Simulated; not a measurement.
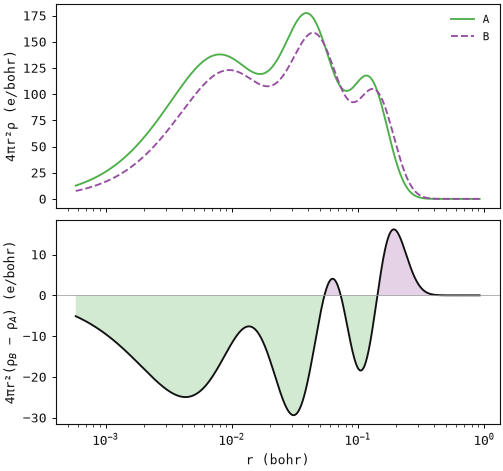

Two nuclei with the same 23 electrons, [Ar] 3d5 (high spin), were computed: Am⁷²⁺; Fr⁶⁴⁺. Theory: scalar-relativistic Kohn-Sham, PBE, spin-polarised, spherical densities, finite nucleus (computed with the in-house radial solver).

The plot shows both radial densities and the radial density of run B less that of run A; on the logarithmic r axis, areas aren't charges.

### Which run is A and which is B? Where does the charge move?

A is Am⁷²⁺; B is Fr⁶⁴⁺. B holds 1.7 electrons more than A where the difference is positive (most at r = 0.19 bohr) and 1.7 electrons fewer where it is negative (most at r = 0.031 bohr), with no net change. The larger nuclear charge draws every shell in.

Cost: of two timed runs behind this, the shorter took 0.1 s of wall time and the longer 0.11 s, on one thread (processor not recorded).
